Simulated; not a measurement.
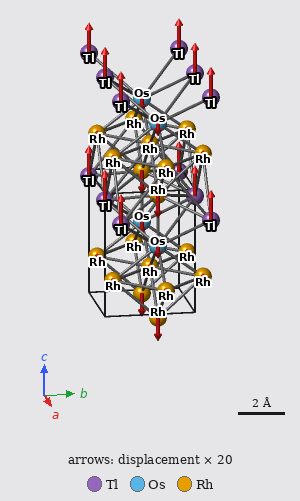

This is a relaxation of crystalline TlOsRh₃ (built on the tetragonal perovskite type). The starting structure is drawn; red arrows show the displacements (the part carried along by the change of the cell is left out), 20 times their true length.

A ball-and-stick model of the cell of the calculation, repeated 2 × 1 × 2 with one cell outlined, seen slightly off an axis.

Case: tetragonal perovskite type (P4mm, No. 99).

Level of theory: DFT PBE, scalar-relativistic, plane waves, PAW. (plane-wave cutoff 420 eV; k-point mesh 10 × 10 × 8; occupations gaussian; smearing width 0.1 eV; no spin polarisation; cell and atoms relaxed; force threshold 0.01 eV/Å; at most 80 steps)

> What did the optimiser do to the structure, and how much energy did it gain?

Over 4 accepted moves (5 points after the start) the energy falls by 2.3 meV per atom. The largest force component goes from 0.22 to 0.0037 eV/Å. Pressure: 0.01 GPa at the start and 0.01 GPa at the end. At 1 point the geometry stayed and the basis and grid were re-selected for the new cell (energy shift of less than 0.05 meV per atom at most each time). The Tl atom moves most relative to the cell: 0.070 Å along +c. Largest moves by element: Tl 0.070 Å, Rh 0.054 Å, Os 0.030 Å. The drawn cell changes as follows: a = b 4.008 → 3.992 Å (−0.4 %), c 5.600 → 5.666 Å (+1.2 %); the volume changes by +0.4 %. Some distances before and after: Os–Tl 3.268 → 3.319 Å, Rh–Rh 2.683 → 2.732 Å, Rh–Tl 2.921 → 2.884 Å, Rh–Tl 3.198 → 3.167 Å. The space group stays P4mm (No. 99).

Run time: the PBE cell relaxation behind this (5 atoms in its input) needed 4.8 min on one thread of Arm Neoverse V2, with a peak memory of 0.58 GiB. Launch command: `dft run input.yaml --threads 1 --pin off --max-ram 2560MiB --backend cpu --events-out ev --progress --plain --runs-dir out`. The host was shared, and the program was a development build.
